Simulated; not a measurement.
# LuBi (P6_3/mmc, relaxed from the wurtzite prototype): optics runs under varied settings

Which of these optics inputs for LuBi (P6_3/mmc, relaxed from the wurtzite prototype) end well? Each is run as it stands.

Method: plane waves, PAW; the settings change from run to run, as each input shows.

5 further runs of the same task are left out: 5 that didn't finish.

### Step 1. The starting structure

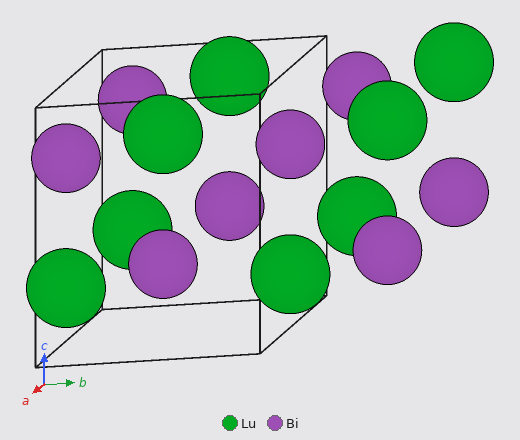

Start, viewed slightly off an axis; lutetium green, bismuth purple. 2×2×1 cells are drawn.

As a file:

```xyz
4
Lattice="5.2562 0.0000 0.0000 -2.6281 4.5520 0.0000 0.0000 0.0000 6.1399" Properties=species:S:1:pos:R:3 pbc="T T T"
Lu    0.0000    3.0347   -0.3837
Lu    2.6281    1.5173    2.6862
Bi    0.0000    3.0347    2.6862
Bi    2.6281    1.5173    5.7561
```

Cell and atoms come from an earlier r2SCAN relaxation. No run includes spin-orbit coupling, which matters for Bi, Lu.

### Step 2. Input 1

Input file input.yaml:

```yaml
crystal:
  lattice:
    - [5.2561936134, 0.0, 0.0]
    - [-2.6280968067, 4.5519971964, 0.0]
    - [0.0, 0.0, 6.1398666645]
  atoms:
    - { symbol: Lu, position: [0.3333333333, 0.6666666667, -0.0625] }
    - { symbol: Lu, position: [0.6666666667, 0.3333333333, 0.4375] }
    - { symbol: Bi, position: [0.3333333333, 0.6666666667, 0.4375] }
    - { symbol: Bi, position: [0.6666666667, 0.3333333333, 0.9375] }
kpoints:
  mp_grid: { grid: [6, 6, 4] }
hamiltonian:
  xc: pbe
scf:
  occupations: { method: fermi_dirac, width: 0.02 }
output:
  optics:
    e_range: [0, 12]
    de: 0.05
    sigma: 0.1
    bands: { spectra_wanted_up_to: 12 }
```

The run is started by

```
> dft run input.yaml --threads 4 --pin off --max-ram 3686MiB --backend cpu --events-out ev --progress --plain --runs-dir out
```

Output:

```text
Warning: RAYON_NUM_THREADS=4 ignored (pool sized by the plan → 4); use --threads N
Engine: dft, aarch64-unknown-linux-gnu
Pseudopotentials: kind: paw
Pseudopotential: Lu, paw, valence charge 25, recommended cutoff 420 eV (normal), Lu.paw
Pseudopotential: Bi, paw, valence charge 15, recommended cutoff 420 eV (normal), Bi.paw
Functional definition: PBE
  parameter kappa = 0.804
  parameter beta = 0.06672455060314922
  exchange = pbe_x(kappa = kappa, mu = beta*pi^2/3)
  correlation = pbe_c(beta = beta)
Crystal: 4 atoms, lattice volume = 146.904 Å³
Basis set: ecut = 420 eV, 2919 PW (Γ)
Bands: 48, of which v1, the nominal top of the filled ones, is band 40 counted from 1 (39 counted from 0)
Symmetry: 24 space group operations
Space group: P63/mmc (ITA 194), of the structure as read, at distance tolerance 5.3e-5 Å
k-points: 21 of 144
Non-local potential: Lu, projectors of the file, l = 0: 3, l = 1: 2, l = 2: 2, l = 3: 3
Non-local potential: Bi, projectors of the file, l = 0: 2, l = 1: 2, l = 2: 2, l = 3: 2
PAW form: soft (Blöchl's): semilocal exchange-correlation on the pseudo side does not see the compensation charge
PAW one-centre angular grid: Lu, 590 points (default); XC on 64 Gauss nodes
PAW one-centre angular grid: Bi, 590 points (default); XC on 64 Gauss nodes
Initial density: superposition of atomic densities (neutral atoms: chi_scale 0, normalization atom), corrected by the library's trained network
Initial wavefunctions: pseudopotential atomic-orbital guess
Functional: x = pbe(κ = 0.804, μ = 0.2195149727645171), c = pbe(β = 0.06672455060314922)
SCF iter   1: F=—  HF=-54259.956163 eV  |F-HF|=—  |Δ(HF+E_count)|=         —  Δρ=1.55e-3  dr2=5.04e-3  ethr=1.77e-3  ⟨swp⟩=7.5  Hψ=4320  notcnv=0
preconditioner: auto → Resta (q_TF=auto, 2.465 Å⁻¹)  ε∞=4.0  [insulator: Δε(μ)=0.244 eV  Ē_g=15.473 eV  σ=0.020 eV  W_gap=0.50  n_scr=28 (ndim 8)  ℏωp=26.7 eV  f_vac=0.158  D(μ)=0.35/eV (n_scr^D=0)  ε∞_Penn≈4.0]
SCF iter   2: F=—  HF=-54259.951431 eV  |F-HF|=—  |Δ(HF+E_count)|=   4.73e-3  Δρ=9.74e-4  dr2=2.19e-3  ethr=6.29e-6  ⟨swp⟩=3.1  Hψ=2935  notcnv=0  defer=52
SCF iter   3: F=—  HF=-54259.951865 eV  |F-HF|=—  |Δ(HF+E_count)|=   4.34e-4  Δρ=4.92e-4  dr2=1.96e-4  ethr=2.74e-6  ⟨swp⟩=2.1  Hψ=1953  notcnv=0  defer=52
SCF iter   4: F=—  HF=-54259.951698 eV  |F-HF|=—  |Δ(HF+E_count)|=   1.67e-4  Δρ=2.29e-4  dr2=7.65e-5  ethr=2.46e-7  ⟨swp⟩=3.0  Hψ=2463  notcnv=0  defer=52
SCF iter   5: F=—  HF=-54259.951668 eV  |F-HF|=—  |Δ(HF+E_count)|=   3.02e-5  Δρ=1.46e-4  dr2=2.18e-5  ethr=9.57e-8  ⟨swp⟩=3.0  Hψ=2057  notcnv=0  defer=52
SCF iter   6: F=—  HF=-54259.951687 eV  |F-HF|=—  |Δ(HF+E_count)|=   1.91e-5  Δρ=2.82e-5  dr2=2.47e-6  ethr=2.73e-8  ⟨swp⟩=2.0  Hψ=1566  notcnv=0  defer=52
SCF iter   7: F=—  HF=-54259.951692 eV  |F-HF|=—  |Δ(HF+E_count)|=   4.55e-6  Δρ=1.92e-5  dr2=3.75e-7  ethr=3.09e-9  ⟨swp⟩=2.3  Hψ=1911  notcnv=0  defer=52
SCF iter   8: F=—  HF=-54259.951692 eV  |F-HF|=—  |Δ(HF+E_count)|=   6.63e-7  Δρ=3.54e-6  dr2=9.64e-9  ethr=4.68e-10  ⟨swp⟩=2.0  Hψ=1633  notcnv=0  defer=52
SCF iter   9: F=—  HF=-54259.951692 eV  |F-HF|=—  |Δ(HF+E_count)|=   2.09e-8  Δρ=9.79e-7  dr2=1.49e-9  ethr=1.20e-11  ⟨swp⟩=2.6  Hψ=2099  notcnv=0  defer=52
SCF iter  10: F=—  HF=-54259.951692 eV  |F-HF|=—  |Δ(HF+E_count)|=   4.82e-9  Δρ=1.78e-7  dr2=4.81e-11  ethr=1.87e-12  ⟨swp⟩=2.4  Hψ=1923  notcnv=0  defer=52
SCF iter  11: F=—  HF=-54259.951692 eV  |F-HF|=—  |Δ(HF+E_count)|=  1.02e-10  Δρ=7.45e-8  dr2=1.14e-11  ethr=1.00e-12  ⟨swp⟩=11.4  Hψ=5348  notcnv=0
SCF iter  12: F=-54259.951692 eV  HF=-54259.951692 eV  |F-HF|=1.46e-11  |Δ(HF+E_count)|=  2.18e-11  Δρ=1.95e-8  dr2=5.93e-13  ethr=1.00e-12  ⟨swp⟩=4.0  Hψ=3566  notcnv=0
SCF 1 converged in 12 iterations: F = -54259.951692 eV  dr2 = 5.93e-13
NSCF: frozen V_eff on 21 k-points
Optics k sum: 0 of 21 k-points
[...]
```

Wall time 4 min (4 threads of Arm Neoverse V2, shared host).

The run hit its time limit.

### Step 3. Input 2

Changes to input.yaml since step 2:

```diff
@@ -11,5 +11,5 @@
 kpoints:
-  mp_grid: { grid: [6, 6, 4] }
+  mp_grid: { grid: [6, 6, 2] }
 hamiltonian:
-  xc: pbe
+  xc: lda
 scf:
@@ -18,5 +18,8 @@
   optics:
-    e_range: [0, 12]
+    e_range: [0, 10]
     de: 0.05
-    sigma: 0.1
-    bands: { spectra_wanted_up_to: 12 }
+    sigma: -0.1
+    scissors: 0
+    scheme: gaussian
+    drude_damping: 0.2
+    bands: { spectra_wanted_up_to: 10 }
```

The run is started by

```
> dft run input.yaml --threads 4 --pin off --max-ram 3686MiB --backend cpu --events-out ev --progress --plain --runs-dir out
```

Output:

```text
Error: invalid value for `output.optics.sigma`: must be finite and > 0; got -0.1 eV
```

Run time: 0.12 s. Hardware: 4 threads of Arm Neoverse V2, shared host; peak memory 0.078 GiB.

What is wrong: Refused before any calculation. The broadening is negative. Cure: type a small positive width, such as 0.1 eV.

### Step 4. Summary

```tsv
input	settings	ended	fault	time
1	PBE, 6×6×4, gaussian width 0.1 eV, scissors 0 eV	out of time		4 min
2	LDA, 6×6×2, gaussian width -0.1 eV, scissors 0 eV	refused	the broadening is negative	0.12 s
```

1 out of time, 1 refused. No run passed without a fault or warning, so no result is quoted.
